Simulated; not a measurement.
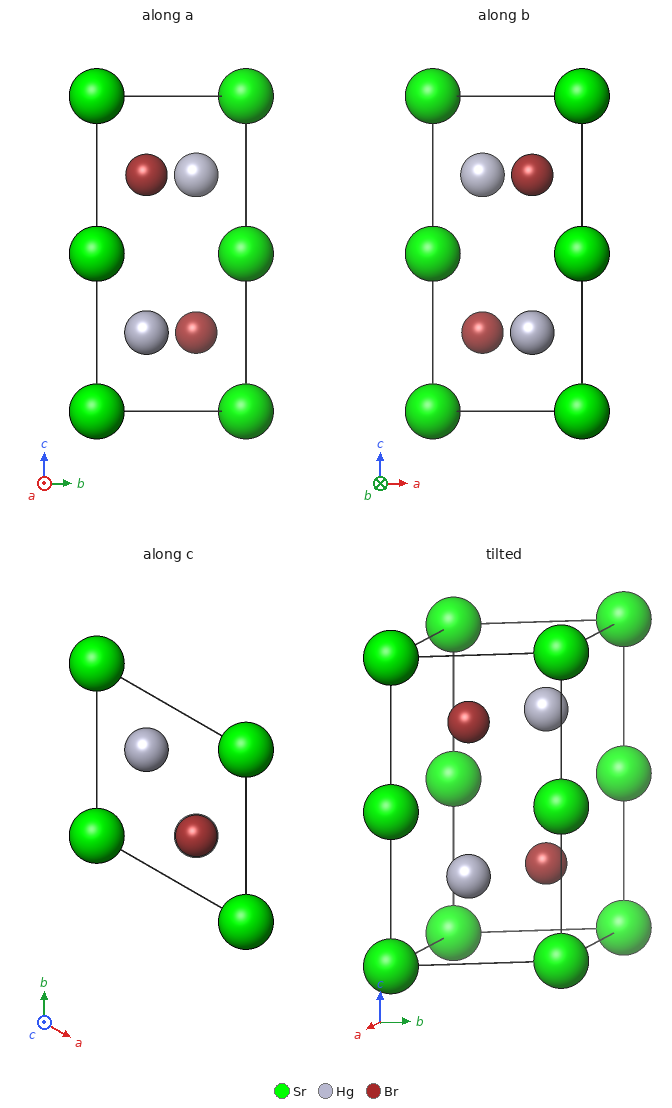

The figure gives a spheres-only picture of the atoms, viewed along the a axis, along the b axis, along the c axis and slightly off an axis. Thin lines show the conventional unit cell, with boundary atoms drawn in all their periodic places.

Lattice parameters: a = 4.8919 Å, b = 4.8919 Å, c = 8.9553 Å, α = 90.000°, β = 90.000°, γ = 120.000°.

### Set out the cell and atoms as a CIF in P1 with every atom of the cell.

```cif
data_structure
_symmetry_space_group_name_H-M 'P 1'
_symmetry_Int_Tables_number 1
_cell_length_a 4.8919
_cell_length_b 4.8919
_cell_length_c 8.9553
_cell_angle_alpha 90.000
_cell_angle_beta 90.000
_cell_angle_gamma 120.000
_cell_volume 185.59
loop_
_atom_site_label
_atom_site_type_symbol
_atom_site_fract_x
_atom_site_fract_y
_atom_site_fract_z
_atom_site_occupancy
Sr1 Sr 0.0000 0.0000 0.0000 1
Sr2 Sr 0.0000 0.0000 0.5000 1
Hg1 Hg 0.3333 0.6667 0.7500 1
Hg2 Hg 0.6667 0.3333 0.2500 1
Br1 Br 0.3333 0.6667 0.2500 1
Br2 Br 0.6667 0.3333 0.7500 1
```

The structure comes from a generated cell, made by putting these elements into a known structure type (the compound may or may not exist in this form). The atoms were relaxed in a fixed cell with the program, DFT, PAW plane waves, PBE.

Cost: the run behind this (6 atoms in its input) took 27 s (wall time) on 2 threads of Arm Neoverse V1. The command was `dft run input.yaml --threads 2 --pin off --max-ram 3584MiB --backend cpu --events-out ev --progress --plain --runs-dir out`. The host was shared with other jobs. The program was a development build.
